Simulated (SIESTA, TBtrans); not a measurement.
# 9 atomic layers of GaAs(001), As-terminated, between Au(100) leads (relaxed at zero bias, lead layers held): electron transport, part 3 of 3

A study of how the conductance of 9 atomic layers of GaAs(001), As-terminated, between Au(100) leads (relaxed at zero bias, lead layers held) changes with the level of theory. The current runs along the third cell vector; the first and last atoms are layers of the leads.

SIESTA 5.4.2 and TBtrans 5.4.2; PBE, numerical atomic orbitals (DZP), PseudoDojo norm-conserving files converted to PSML; other levels are named step by step (the session's first sound run).

So far, transmission at the Fermi level: step 5 (transmission at zero bias, case PBE, DZP, periodic) 0.143. Also open channels of the lead: step 5 1.92.

## 7. Transmission at zero bias, case basis SZP

This step: PBE, numerical atomic orbitals (SZP), PseudoDojo norm-conserving files converted to PSML; Hamiltonian of the periodic cell between leads' self-energies (TBtrans 5.4.2).

Input file TBT.fdf:

```
TS.Voltage 0 eV
TBT.HS DEV.TSHS
%block TBT.k
  12 0 0 0.0
  0 12 0 0.0
  0 0 1 0.0
%endblock TBT.k
%block TBT.Contour.line
  from -1.02 eV to 1.02 eV
  delta 0.04 eV
  method mid-rule
%endblock TBT.Contour.line
TBT.T.Bulk true
TBT.DOS.Gf true
TBT.T.Eig 0
TBT.Elecs.Eta 0.0001 eV
%include DEV.fdf
```

The run is started by

```console
$ OMP_NUM_THREADS=1 mpirun -n 4 tbtrans TBT.fdf > szp.tbt0.out
```

What it wrote:

```text
[set-up: chosen lines alone; mixer, timer, moment and ruler lines and repeats of a warning are left out throughout]
                           *  WELCOME TO TBtrans  *
reinit: Reading from file TBT.fdf
reinit: System Label: DEV
tbt: Number of transport k-points = 74
tbt: Electronic temperature (reference)             =  300.0000 K
tbt: No applied bias
tbt:           >> Electrodes <<
tbt: >> Left
tbt:   Chemical shift                               =    0.000000 eV
tbt:   Electronic temperature                       =  300.000000 K
[...]
tbt:   Electronic temperature                       =  300.000000 K
tbt:   Electrode self-energy imaginary Eta          =  0.1000E-03 eV
ts:              >> TBtrans contour <<
 Left principal cell is perfect!
 Right principal cell is perfect!
Region (19): [A]-device
  [ 9 -- 27 ]
  [ 1 -- 8 ]
  [ 9 -- 14 ]
  [ 28 -- 35 ]
  [ 21 -- 27 ]
Region (4): [TRI] device region
tbt: [memory] sum of electrode and sparse: 7.294 MB
tbt: Estimated file size of DEV.TBT.nc: 6.732 MB
[...]
Currents (ensure entire Fermi function window):
Left -> Right, V [V] / I [A]:  0.00000     V /  0.00000     A
Left -> Right, V [V] / P [W]:  0.00000     V /  0.00000     W
```

Run time: 2.1 min. Hardware: 4 MPI ranks of Arm Neoverse V1, shared host; peak memory 0.2 GiB.

This step gave:

| Quantity | Value |
| --- | --- |
| transmission at the Fermi level | 0.1307 |
| open channels of the lead | 1.868 |
| conductance | 0.1306 G₀ |
| conductance per area | 5.82e13 S/m² |

One spin. Transmission against energy, zero at the Fermi level:

```
energy (eV)  transmission
     -1.000         0.136
     -0.920         0.153
     -0.800         0.134
     -0.600        0.0697
     -0.400        0.0769
     -0.200         0.102
      0.000         0.131
      0.040         0.155
      0.200         0.140
      0.400         0.159
      0.440         0.186
      0.600         0.174
      0.800         0.199
      1.000         0.245
```

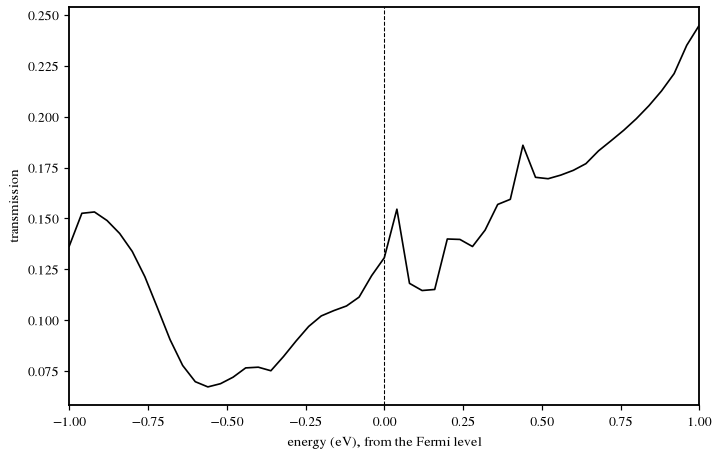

Transmission against energy.

The conductance is 0.131 G0, 6.6 % under that of the case PBE, DZP, periodic. Per area that is a resistance of 0.0172 Ω µm², or 16.0 fΩ m² once the contact resistance of the lead's 1.885 channels (thermal mean) is taken off.

## 8. The ladder of levels

This step: transmission of one junction over levels of basis, functional and code, with cost (SIESTA post-processed).

The levels are set side by side. They share one geometry, unless a row names other leads, so they differ by the settings that each row names.

Times from shared hosts. Ladder, by row:

```
             level  program  T at E_F, sum over listed spins  conductance (G0)  r.m.s. of T(E) from the first row  core-minutes, all zero-bias steps
PBE, DZP, periodic  TBtrans                            0.143            0.1399                                  0                              56.15
         basis SZP  TBtrans                           0.1307            0.1306                             0.0145                               21.8
```

1e-10 stands for smaller values and for energies where a level's lead has no channel. Transmission against energy, zero at the Fermi level:

```
energy (eV)  PBE, DZP, periodic  basis SZP
     -1.000               0.150      0.136
     -0.920               0.152      0.153
     -0.880               0.152      0.149
     -0.800               0.141      0.134
     -0.720               0.117      0.106
     -0.600              0.0761     0.0697
     -0.520              0.0699     0.0688
     -0.400              0.0816     0.0769
     -0.320              0.0852     0.0821
     -0.200               0.110      0.102
     -0.120               0.118      0.107
      0.000               0.143      0.131
      0.040               0.151      0.155
      0.120               0.137      0.115
      0.200               0.147      0.140
      0.320               0.166      0.144
      0.400               0.184      0.159
      0.480               0.184      0.170
      0.600               0.188      0.174
      0.720               0.205      0.188
      0.800               0.218      0.199
      0.880               0.231      0.213
      1.000               0.259      0.245
```

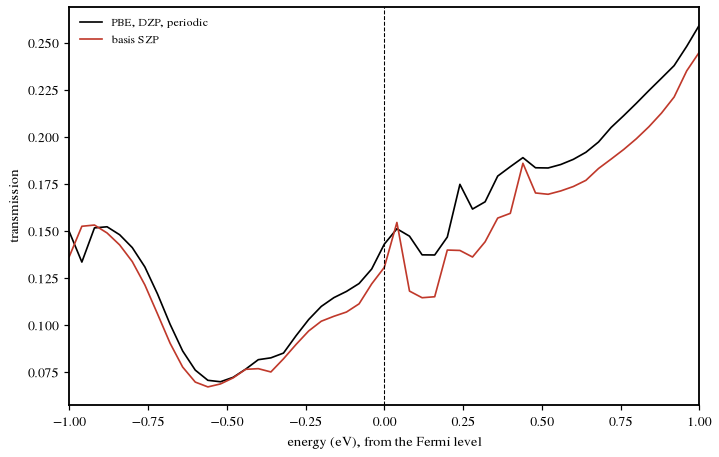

Transmission, plotted against energy.

## 9. What came out

| Property | Result |
| --- | --- |
| conductance, PBE, DZP, periodic | 0.140 G₀ |
| conductance, basis SZP | 0.131 G₀ |
| largest force component left on a free atom in the relaxation shown, at its settings | 0.0681 eV/Å |

What this shows: The conductance is 0.140 G0 by PBE, DZP, periodic and spans 0.131 (basis SZP) to 0.140 G0 (PBE, DZP, periodic) over the 2 levels of the ladder counted here; side tests aren't counted. So the choice hardly matters here. In the case PBE, DZP, periodic the junction passes 7.3 % of what the lead's channels allow. Among rungs that give a conductance the cost spans 22 to 56 core-minutes on shared hosts, where costs within about 30 % count as alike and the number of cycles enters too; among the ladder's rungs the cheapest within 10 % of the conductance by PBE, DZP, periodic is basis SZP, a match at the Fermi level that need not hold over the whole curve. In the case basis SZP T(E) doesn't run one way near the Fermi level; it lies from 0.11 to 0.15 within 0.08 eV. The transverse mesh and the energy step were not refined, so the conductance is not shown to be converged. The barrier is strained to the lead's lattice, with one termination and registry; semilocal functionals give it too small a gap. Spin-orbit coupling is left out. Of the session's 8 records, 1 is not shown: repeated electrode runs and relaxations, cycles of the same form as earlier ones, some side tests of settings, or summaries that rest on unsound runs.

[Logs are printed without paths, hosts, clocks, repeated set-up lines and the standing remarks that a program may print on its own settings, such as how far it seeks lower states.]

[Hosts, paths, dates, database ids (printed as entryN), source tags and the programs' standing remarks are cut or masked in the printed files.]

[The hand estimate by Mott's formula is printed only where it lies within 25 % of the full integral.]
